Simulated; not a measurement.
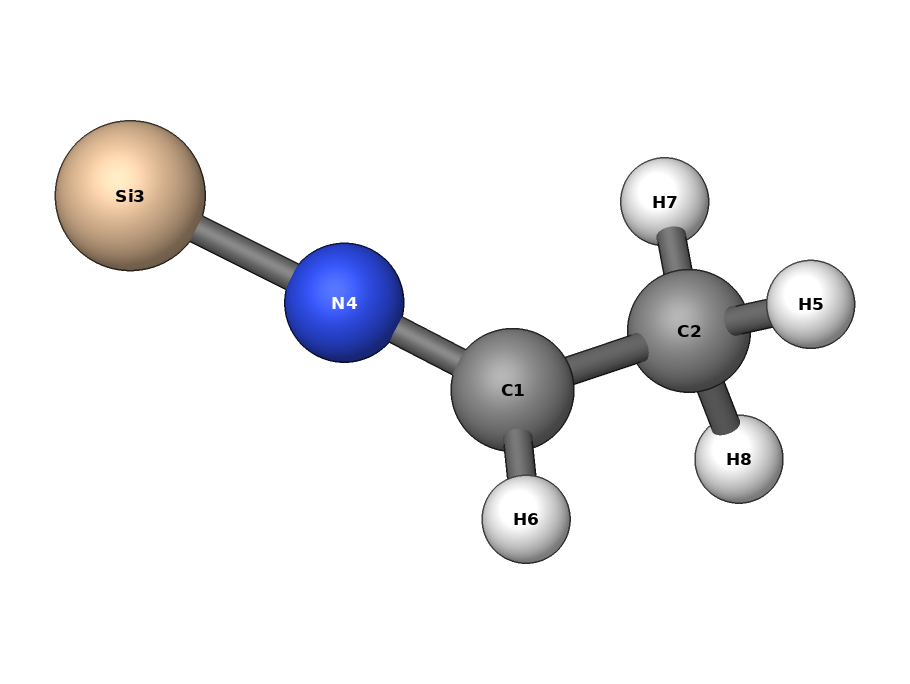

The questions are on Mulliken charges. The species has charge +1 and is a spin singlet. The geometry was computed by an optimisation with PBE0-D4/def2-TZVP. No frequency run is at hand to confirm it as a minimum. Level of theory: RKS PBE0-D4/def2-TZVP.

Give the Mulliken charges atom by atom.

```json
{"atom": "C1", "value (e)": "0.14"}
{"atom": "C2", "value (e)": "−0.32"}
{"atom": "Si3", "value (e)": "0.64"}
{"atom": "N4", "value (e)": "−0.23"}
{"atom": "H5", "value (e)": "0.20"}
{"atom": "H6", "value (e)": "0.20"}
{"atom": "H7", "value (e)": "0.17"}
{"atom": "H8", "value (e)": "0.20"}
```

Mulliken values depend strongly on the basis set and can even reverse the polarity of a bond.

The PBE0-D4/def2-TZVP run behind this (8 atoms in its input) took 20 s (wall time) on 2 threads of Arm Neoverse V1. The host was shared, so the time is rough. The program was a development build.
